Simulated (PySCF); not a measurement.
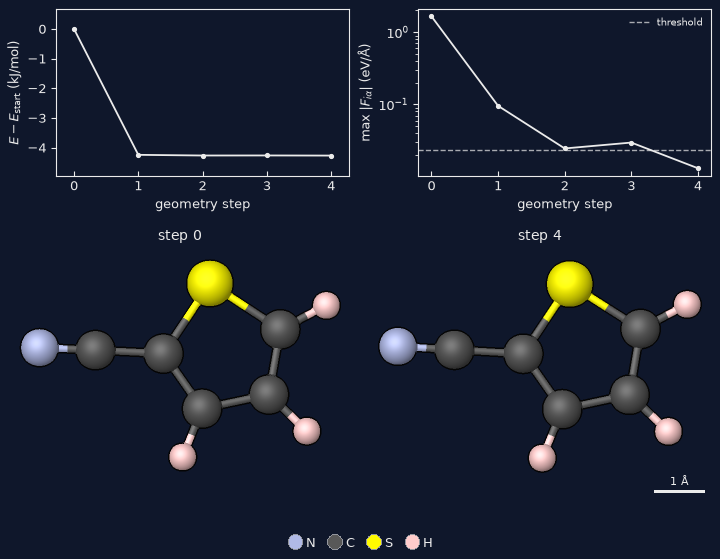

First and last geometry of a relaxation of C$_{5}$H$_{3}$NS, with the history of the run. A ball-and-stick model, seen face on.

The start comes from GFN2-xTB.

Level of theory: PySCF 2.14.0, density-fitted response routines, PBE0-D3(BJ)/def2-SVP geometry optimisation, gas phase. 

### What do the curves and the structures tell?

It converged. The largest move after the best rigid fit is that of the N atom, 0.043 Å. By element the largest moves are N 0.043 Å, H 0.033 Å, C 0.023 Å, S 0.014 Å. Among the contacts that change: C–C 1.396 → 1.416 Å, C–H 1.075 → 1.090 Å, C–N 1.148 → 1.161 Å, C–C 1.361 → 1.373 Å. After 4 geometry steps the energy has fallen by 4.27 kJ/mol. The largest force component goes from 1.7 to 0.013 eV/Å.

The PBE0-D3(BJ)/def2-SVP geometry optimisation behind this (10 atoms in its input) took 25 s of wall time on one thread (processor not recorded).
